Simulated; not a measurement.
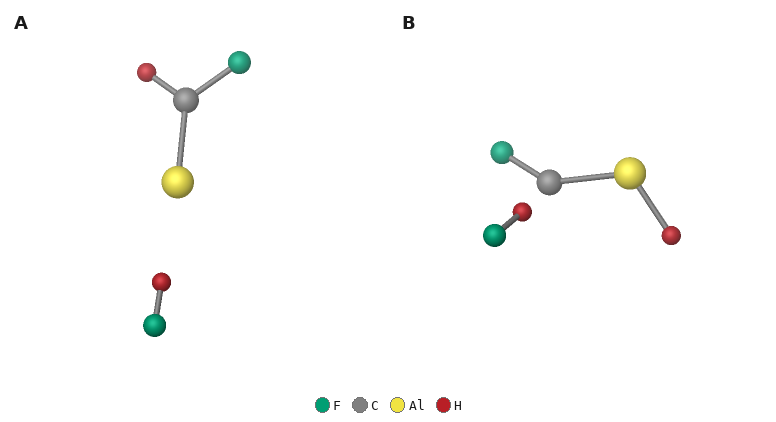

2 stationary structures of one formula. State: charge −1, singlet. Geometries: PBE-D4/def2-SVPD. Electronic energies: PBE-D4/def2-SVPD, without zero-point energy. No frequency run is at hand to confirm each as a minimum.

Which structure is the most stable?

Answer. A is lowest; B lies 1.074 eV above it (C1).

Run times: of two timed runs behind this (inputs of 6 atoms), the shorter needed 53 s of wall time and the longer 63 s, on 2 threads of Arm Neoverse V1. The hosts were shared with other jobs. The program was a development build.
